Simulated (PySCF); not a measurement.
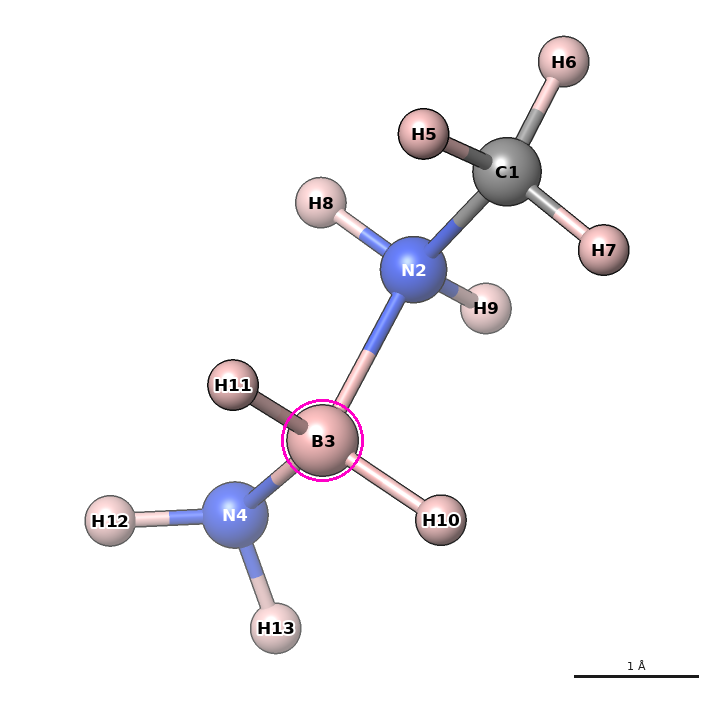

Orthographic view. Distant atoms are faded towards the background colour. The computed structure is the end point of a PBE0-D3(BJ)/def2-SVP optimisation. No frequency run is at hand to confirm it as a minimum.

> Name the neighbours of the circled atom.

The circled atom is B3; it is bonded to N2, N4, H10, H11.

> What is the shortest path along bonds from the circled atom to H5?

B3–N2–C1–H5, 3 bonds; through space the two are 2.86 Å apart.

> Of B3 and H11, which is nearer the viewer?

H11; the bond to B3 points away from the viewer, so it looks shorter than its 1.23 Å.

The PBE0-D3(BJ)/def2-SVP geometry optimisation behind this (13 atoms in its input) took 18 s of wall time on one thread (processor not recorded).
